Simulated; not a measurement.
# Electron bands of MoGe₂N₄ monolayer

MoGe₂N₄ monolayer, with a = 2.997 Å in the plane. The bands below were taken from a PBE calculation by the program (a plane-wave cutoff of 420 eV and 18 × 18 × 1 k-points). Zero is the top of the valence band.

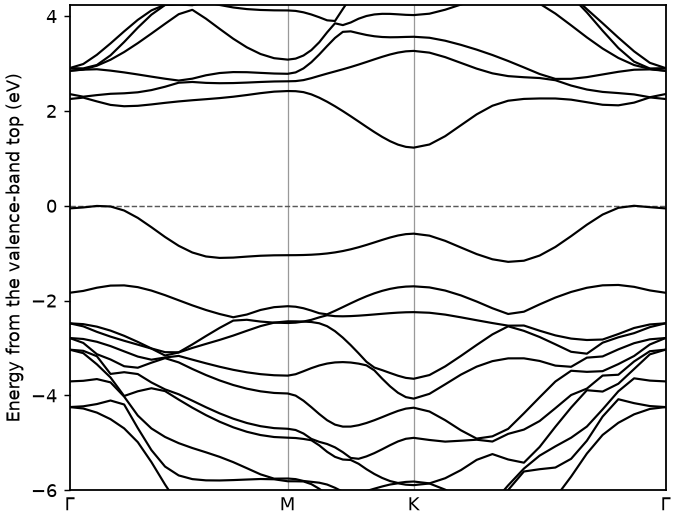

On the lines shown, the highest filled state is between Γ and K (about 12 % of the way from Γ), the lowest empty one at K. The gap between them is 1.23 eV and indirect; the smallest vertical gap is 1.81 eV, at K. Another maximum, between Γ and M (about 12 % of the way from Γ), lies only 4 meV lower. The uppermost valence band stands alone and spans 1.2 eV. PBE as a rule gives too small a gap, so the measured one is probably larger. Spin–orbit coupling isn't included.

Measured cost: 28 s on 2 threads of Arm Neoverse V2, shared host (SCF, bands and DOS, PBE-D3(BJ), Ge2MoN4, 7 atoms, k-mesh 18×18×1, cutoff 420 eV).
